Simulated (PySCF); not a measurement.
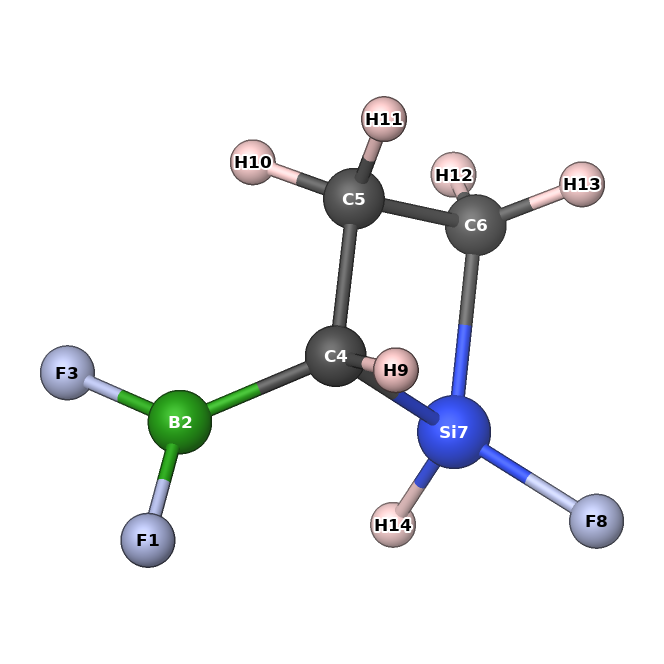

The geometry was computed by an optimisation with GFN2-xTB. No frequency run is at hand to confirm it as a minimum. Electric field gradients from the ground-state density, B3LYP/pcJ-1 (PySCF 2.14.0), non-relativistic apart from any core potentials.

Give the largest field-gradient component, the quadrupole coupling constant and the asymmetry for 11B at B2 (Q = 40.59 mb), 2H at H9 (Q = 2.86 mb), 2H at H10 (Q = 2.86 mb), 2H at H11 (Q = 2.86 mb), 2H at H12 (Q = 2.86 mb).

```csv
atom,V_zz (a.u.),e²qQ/h (MHz),η
B2,0.326,3.11,0.79
H9,0.303,0.203,0.05
H10,0.295,0.198,0.00
H11,0.301,0.202,0.01
H12,0.310,0.209,0.04
```

The geometry is semi-empirical. Around B, Si such bond lengths and angles can be off by a tenth of an ångström or more and by several degrees, and values that hang on the shape move with them.

Run time: the B3LYP/pcJ-1 indirect spin-spin coupling run behind this (14 atoms in its input) took 2.8 min on one thread of Arm Neoverse N1, with a peak memory of 1.1 GiB. The host was shared with other jobs.
